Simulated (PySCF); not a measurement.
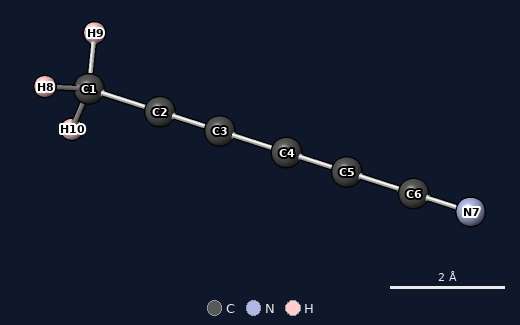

C6H3N, before the relaxation. The picture is a ball-and-stick view, seen at a tilt.

The start comes from GFN2-xTB.

All numbers below come from PySCF 2.14.0, density-fitted response routines, PBE0-D3(BJ)/def2-SVP geometry optimisation, gas phase.

```xyz
10

C    -2.0077    0.6234   -1.3437
C    -0.9168    0.2852   -0.4726
C     0.0027    0.0006    0.2610
C     1.0248   -0.3173    1.0786
C     1.9491   -0.6039    1.8177
C     2.9770   -0.9228    2.6383
N     3.8522   -1.1941    3.3362
H    -1.7939    1.5578   -1.8637
H    -2.1547   -0.1663   -2.0811
H    -2.9238    0.7421   -0.7643
```

Question: What does the optimiser find from here?

Answer: The largest move after the best rigid fit is that of N7, 0.051 Å. Largest moves by element: N 0.051 Å, C 0.038 Å, H 0.036 Å. Near-neighbour distances that change, for instance: C5–C6 1.353 → 1.369 Å, C3–C4 1.347 → 1.361 Å, C6–N7 1.152 → 1.165 Å, C1–H10 1.090 → 1.101 Å. The energy falls by 3.97 kJ/mol in 2 geometry steps. The largest force component goes from 1.3 to 0.0066 eV/Å. The run took of the order of 15 core-seconds on a shared host.

Step by step:

```tsv
step	E − E(0), kJ/mol	largest force component, eV/Å
0	0.00	1.2754
1	-3.96	0.0590
2	-3.97	0.0066
```

The structure at the end:

```xyz
10

C    -2.0203    0.6272   -1.3539
C    -0.9224    0.2878   -0.4770
C     0.0039    0.0004    0.2633
C     1.0376   -0.3201    1.0890
C     1.9668   -0.6092    1.8312
C     3.0061   -0.9320    2.6610
N     3.8905   -1.2070    3.3671
H    -1.8189    1.5698   -1.8870
H    -2.1805   -0.1626   -2.1046
H    -2.9540    0.7503   -0.7828
```

The end point in the same view:

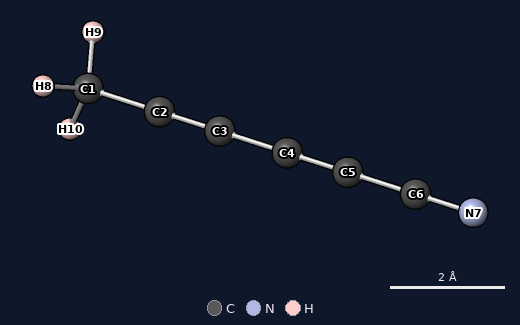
